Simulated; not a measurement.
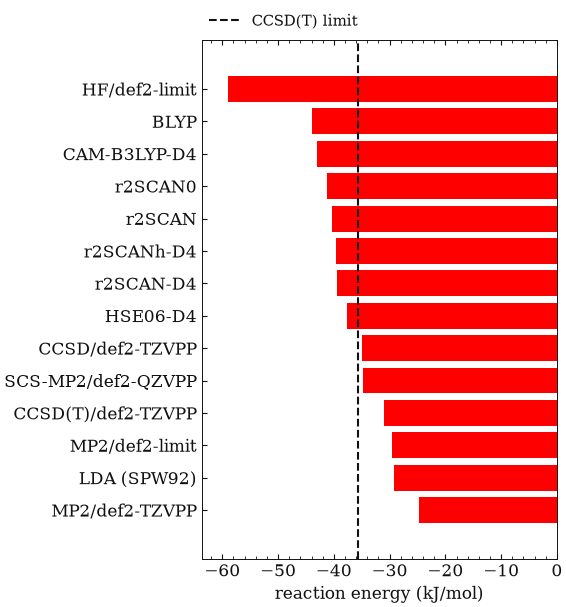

Electronic reaction energy of CH₄CdO₂ (C[O][Cd][OH]) + HF (F) → CdHOF ([OH][Cd][F]) + CH₄O (CO) (SMILES in brackets) at several levels (functionals in def2-TZVPP unless a basis is named), isolated molecules at PBE0-D4 triple-zeta geometries, minima by their frequencies, no zero-point or thermal terms. The line is frozen-core CCSD(T) at the basis limit (MP2 extrapolated from triple and quadruple zeta, plus CCSD(T) less MP2 in a smaller set). No dispersion term is added to BLYP, r2SCAN0 and r2SCAN. The distance of CCSD/def2-TZVPP, SCS-MP2/def2-QZVPP, CCSD(T)/def2-TZVPP and MP2/def2-TZVPP to the limit includes basis error. Core potentials past Kr. The limit lies 4.8 kJ/mol from CCSD(T)/def2-TZVPP, so the line itself is uncertain by a part of that.

> What range do the values span, the line included?

From −59.0 kJ/mol (HF/def2-limit) to −24.7 kJ/mol (MP2/def2-TZVPP).

> Give the values.

| level | kJ/mol | less CCSD(T) limit |
| --- | --- | --- |
| HF/def2-limit | −59.0 | −23.3 |
| BLYP | −44.0 | −8.2 |
| CAM-B3LYP-D4 | −42.9 | −7.2 |
| r2SCAN0 | −41.2 | −5.5 |
| r2SCAN | −40.3 | −4.6 |
| r2SCANh-D4 | −39.7 | −3.9 |
| r2SCAN-D4 | −39.4 | −3.7 |
| HSE06-D4 | −37.7 | −2.0 |
| CCSD/def2-TZVPP | −35.0 | 0.7 |
| SCS-MP2/def2-QZVPP | −34.7 | 1.0 |
| CCSD(T)/def2-TZVPP | −30.9 | 4.8 |
| MP2/def2-limit | −29.5 | 6.2 |
| LDA (SPW92) | −29.2 | 6.5 |
| MP2/def2-TZVPP | −24.7 | 11.0 |
| CCSD(T) limit | −35.7 | 0.0 |

Caveats: outer-core shells are correlated without core-valence functions, which makes the correlated values less sure; one conformer of each flexible molecule.
